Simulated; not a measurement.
The calculation's input:

```
crystal:
  periodic: [false, false, false]
  atoms:
    - {symbol: C, position_ang: [0.378703, 0.041415, 0.778762]}
    - {symbol: B, position_ang: [-0.254006, -1.253640, 0.735109]}
    - {symbol: F, position_ang: [0.330067, -2.380533, 0.171322]}
    - {symbol: F, position_ang: [-1.516412, -1.514585, 1.251953]}
    - {symbol: S, position_ang: [1.086577, 1.490742, 0.827545]}
basis:
  gaussian:
    orbitals: def2-TZVPD
total_charge: -1
hamiltonian:
  xc: pbe0
output: {forces: true, orbitals: {seedname: orbitals}}
```

Launched as:

```sh
dft run input.yaml --threads 2 --pin off --max-ram 4350MiB --events-out events.jsonl --progress --plain --runs-dir runs
```

Geometry: r2SCAN-D4/def2-SVPD; the highest occupied orbital lies above zero, a sign that basis and functional describe the outermost electron poorly.

Method: isolated molecule in a Gaussian basis; Kohn-Sham density functional theory, functional PBE0.

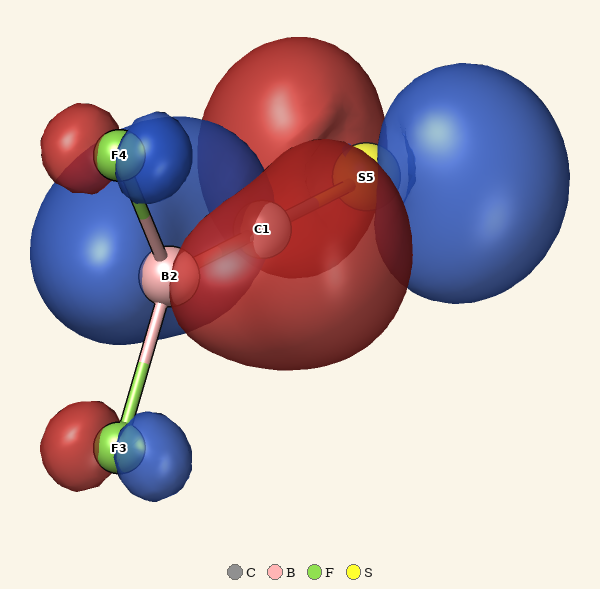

CBF2S (SMILES F[B-](F)=C=S) (charge −1). The HOMO at ±0.15 Å⁻³ᐟ² (blue and red are the two phases), seen at an oblique angle.

Describe this orbital and give its energy.

Answer. By Hirshfeld shares it lies mainly on S5 (about 40 %), C1 (about 30 %) and B2 (about 20 %); it changes sign across the molecular plane (π type); π-bonding across C1–B2; π-antibonding (a node) across C1–S5. Its energy is 0.36 eV.

Time and hardware: the run behind this (5 atoms in its input) took 4.2 s on 2 threads of Arm Neoverse V1. The host was shared with other jobs. The program was a development build.
